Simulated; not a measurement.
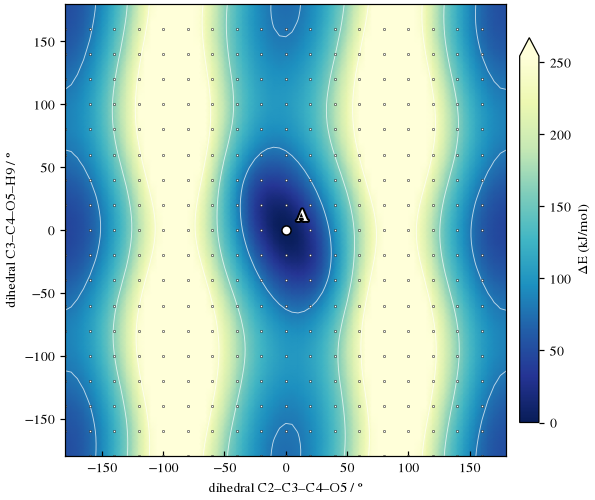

C3H4O2, SMILES O=CC=CO. Coordinates scanned: (1) dihedral C2–C3–C4–O5; (2) dihedral C3–C4–O5–H9. Nothing is relaxed (all other coordinates rigid). The scan uses an 18 × 18 grid; 188 points were computed and 136 follow by symmetry. Energies are in kJ/mol, from the lowest grid point. The dihedral twists a double bond; near 90° a spin-restricted reference is unreliable. Computed with RKS BHLYP-D4/def2-SVP.

In the figure: a smooth colour map with a few white contour lines, dots at the grid points, one colour for all values above the top of the scale, the point A. Between grid points the surface is interpolated.

### Find the lowest pass out of the well at A.

The easiest path leads from the well at dihedral C2–C3–C4–O5 = 0°, dihedral C3–C4–O5–H9 = 0° to the well at dihedral C2–C3–C4–O5 = 0°, dihedral C3–C4–O5–H9 = −180°, about 74 kJ/mol higher. Its highest point lies about 102 kJ/mol above the bottom of the first well on the interpolated surface, at about dihedral C2–C3–C4–O5 = 5°, dihedral C3–C4–O5–H9 = −100°. Seen from the upper well the barrier is about 28 kJ/mol. The start is the relaxed structure and all else is held, so a fully relaxed path at this level can only be lower.

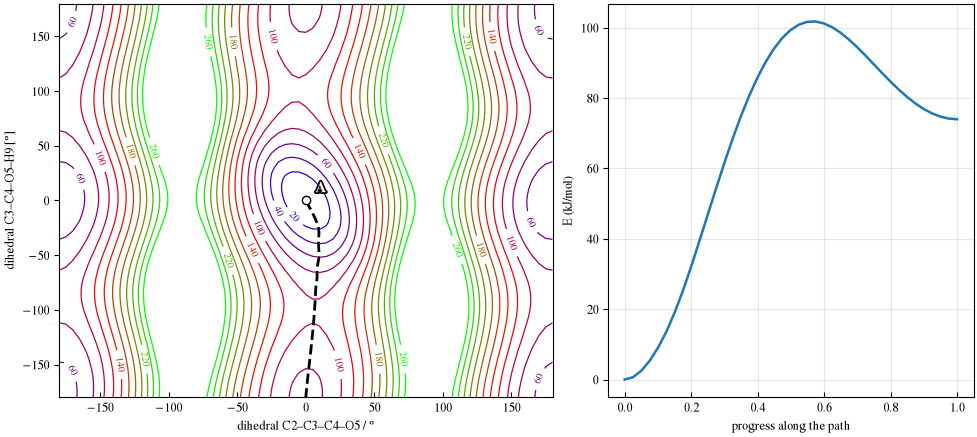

The picture shows contour lines labelled in kJ/mol (none above 260), a line along the lowest path, the energy along the path at the right. Between grid points the surface is interpolated.

Run time: the run behind this (9 atoms in its input) needed 9.9 min of wall time on one thread of Intel Xeon Platinum 8375C (Ice Lake). The command was `dft run input.yaml --threads 1 --pin off --max-ram 2560MiB --backend cpu --events-out ev --progress --plain --runs-dir out`. The host was shared, and the program was a development build.
